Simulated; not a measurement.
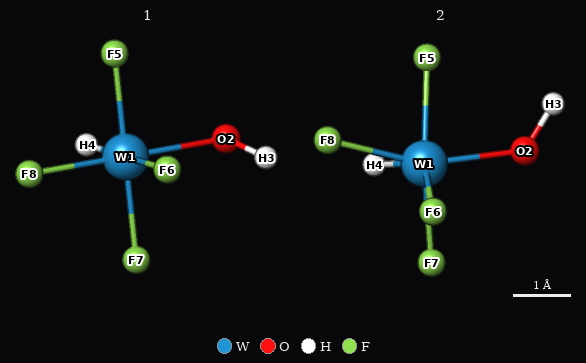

Two geometries of WH2OF4, drawn at one scale. One is the start of a relaxation, the other its converged end. Style: ball-and-stick. Shown face on.

These are results of RKS PBE0-D4/def2-SVP, not measurements. Set-up: no spin polarisation; force threshold 0.02 eV/Å; at most 40 steps.

Q: Which geometry has the lower energy?

A: Structure 2 is the relaxed one. The run prepares the start of a later molecular dynamics calculation, from a guessed geometry. H3 moves most after the best rigid fit: 1.03 Å. Largest moves by element: H 1.03 Å, F 0.89 Å, O 0.41 Å, W 0.21 Å. Some distances before and after: W1–O2 1.940 → 1.855 Å, O2–H3 1.010 → 0.966 Å, W1–H4 1.720 → 1.696 Å, W1–F5 1.850 → 1.871 Å. Among the angles between lasting bonds that change: H4–W1–F6 180.0° → 142.9°, F5–W1–F6 90.0° → 121.7°, F5–W1–F7 180.0° → 154.3°. The energy falls by 80.1 kJ/mol in 32 accepted moves (35 points after the start). Largest force component: 2 eV/Å at the start, 0.0059 eV/Å at the end. The line search rejected the trial steps at points 9, 21, 33 of the run, counted from 0.

Timing: the PBE0-D4/def2-SVP relaxation behind this (8 atoms in its input) took 3.1 min of wall time on 2 threads of Intel Xeon Platinum 8259CL (Skylake/Cascade Lake), with a peak memory of 0.29 GiB. The host was shared, and the program was a development build.
